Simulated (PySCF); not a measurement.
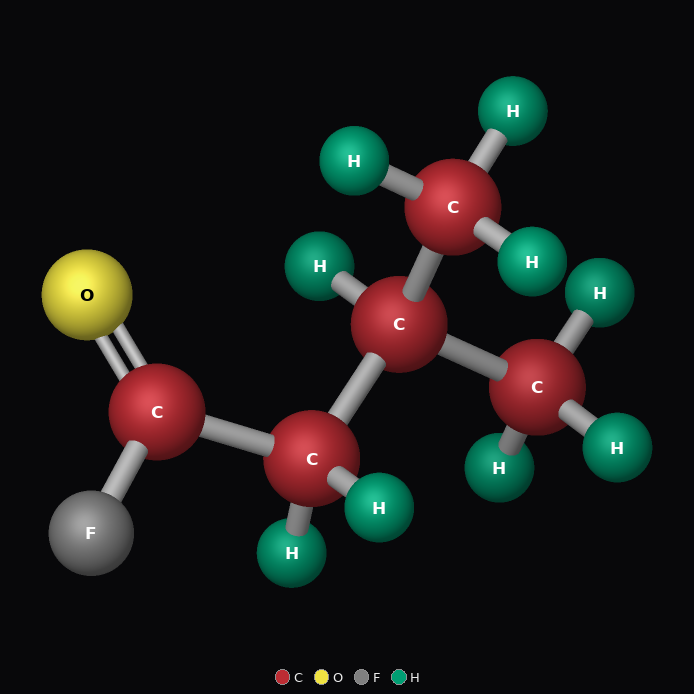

Ball-and-stick drawing of a structure.

The geometry was computed by an optimisation with GFN2-xTB. No frequency run is at hand to confirm it as a minimum.

Question: Count the atoms of each element.

Answer: C₅H₉FO, 16 atoms: 5 carbon, 9 hydrogen, 1 fluorine and 1 oxygen.

Question: Does it have rings?

Answer: It has no ring.

Question: What is the point group of this geometry?

Answer: C1.

More results for the same structure follow; atom numbers are the same in all pictures, views and colours differ.

Shape

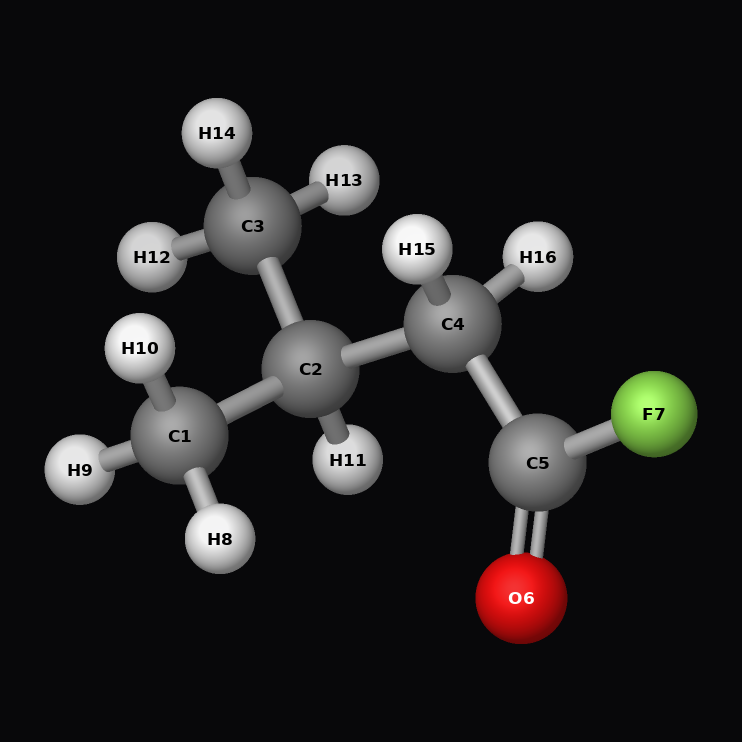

No frequency run is at hand to confirm it as a minimum.

Give the bond lengths.

| bond | length (Å) | order |
| --- | --- | --- |
| C1–C2 | 1.526 | single |
| C1–H8 | 1.087 | single |
| C1–H9 | 1.087 | single |
| C1–H10 | 1.088 | single |
| C2–C3 | 1.526 | single |
| C2–C4 | 1.533 | single |
| C2–H11 | 1.095 | single |
| C3–H12 | 1.087 | single |
| C3–H13 | 1.088 | single |
| C3–H14 | 1.088 | single |
| C4–C5 | 1.488 | single |
| C4–H15 | 1.094 | single |
| C4–H16 | 1.095 | single |
| C5–O6 | 1.178 | double |
| C5–F7 | 1.373 | single |

Dipole moment

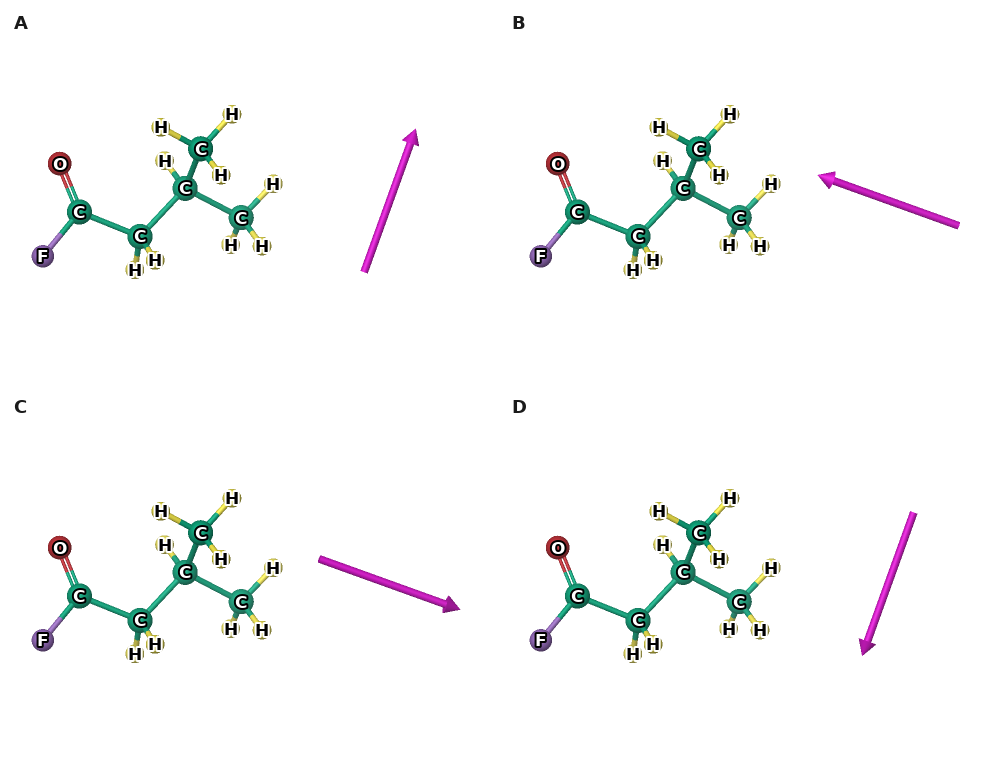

The same molecule four times, each with an arrow. No frequency run is at hand to confirm it as a minimum. Properties computed with CAM-B3LYP/def2-SVPD, gas phase (PySCF 2.14.0).

Question: Which arrow points along the dipole moment, from the negative to the positive end?

Answer: C. The dipole moment is 3.16 D.

Excitation

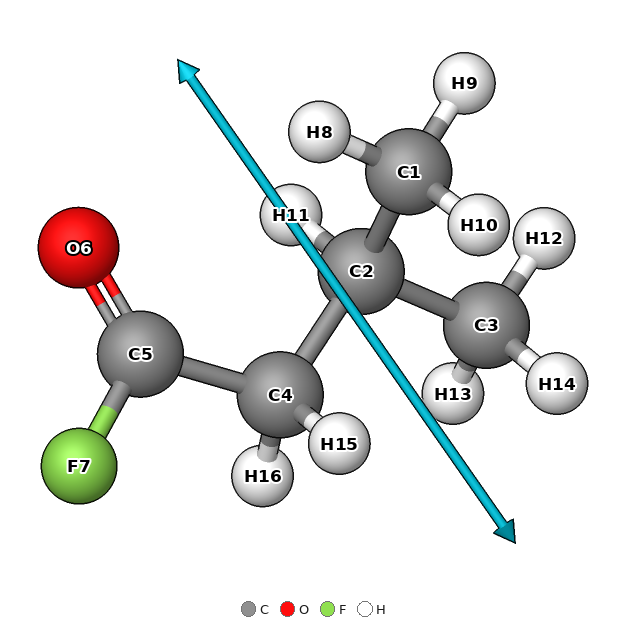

The double arrow shows the direction of the transition dipole to excited singlet state 5 (its length means nothing). No frequency run is at hand to confirm it as a minimum. Properties computed with TDDFT CAM-B3LYP/def2-SVPD, vertical, gas phase, core orbitals frozen in the response (PySCF 2.14.0).

Question: Where does the transition lie, and how strong is it?

Answer: 8.81 eV (141 nm), oscillator strength 0.020, mainly HOMO−2 → LUMO (weight 0.72); transition dipole 0.77 D.

Polarisability

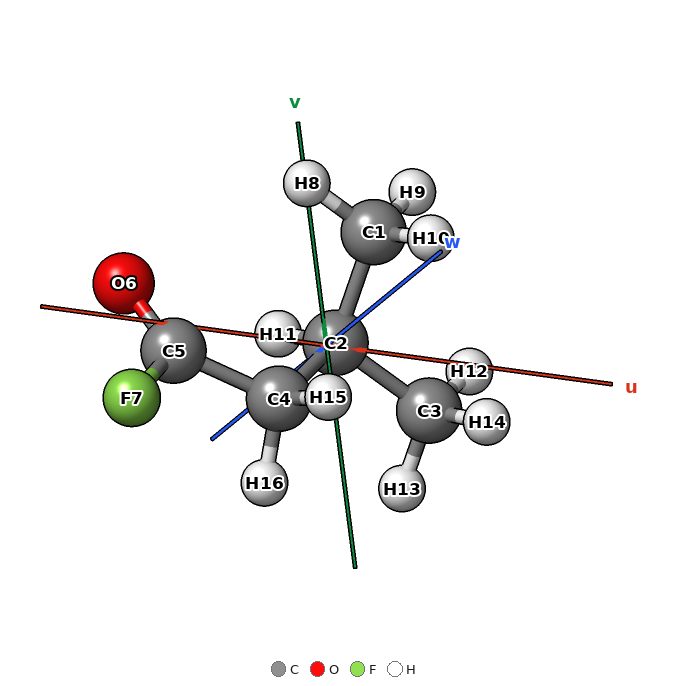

The lines u, v and w are the principal axes of the static dipole polarisability. No frequency run is at hand to confirm it as a minimum. Computed with CAM-B3LYP/def2-SVPD (PySCF 2.14.0).

Question: Along which axis is the molecule most polarisable, and along which least?

Answer: Most along u (close to the long direction C3···F7), least along w.

Question: Give the three principal values.

Answer: u 70.1, v 64.7, w 55.8 bohr³; mean 63.5, anisotropy 12.5 bohr³.

Timing: the TDDFT CAM-B3LYP/def2-SVPD run behind this (16 atoms in its input) needed 44 s (wall time) on one thread of Arm Neoverse V2, with a peak memory of 0.97 GiB. The host was shared with other jobs.
